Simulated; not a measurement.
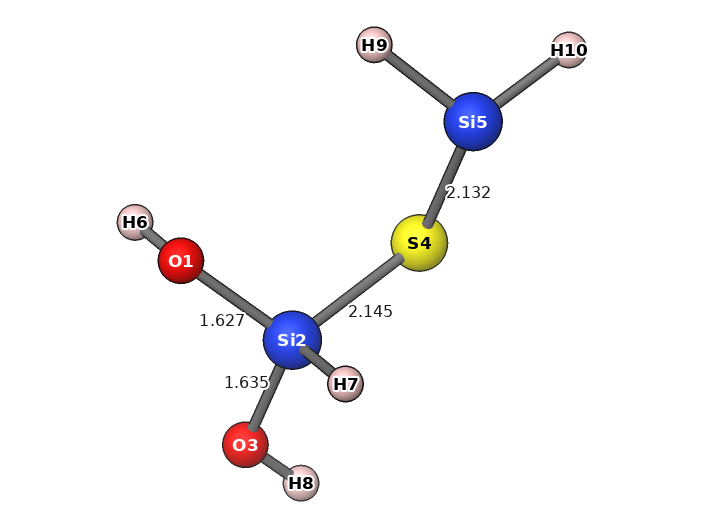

The numbers beside the sticks are distances in Å. Sticks don't show bond order. The species is neutral and a spin doublet. The geometry was computed by an optimisation with PBE0-D4/def2-TZVP. No frequency run is at hand to confirm it as a minimum.

### Which of the marked bonds are single, double, triple or aromatic?

O1–Si2 single; Si2–O3 single; Si2–S4 single; S4–Si5 single. This is one Lewis structure.

### Write the SMILES.

O[SiH](O)S[SiH2]

Run time: the PBE0-D4/def2-TZVP relaxation behind this needed 24 s of wall time on one NVIDIA H100 GPU, with 2 threads of AMD EPYC 7R13. Shared host and GPU; development build.
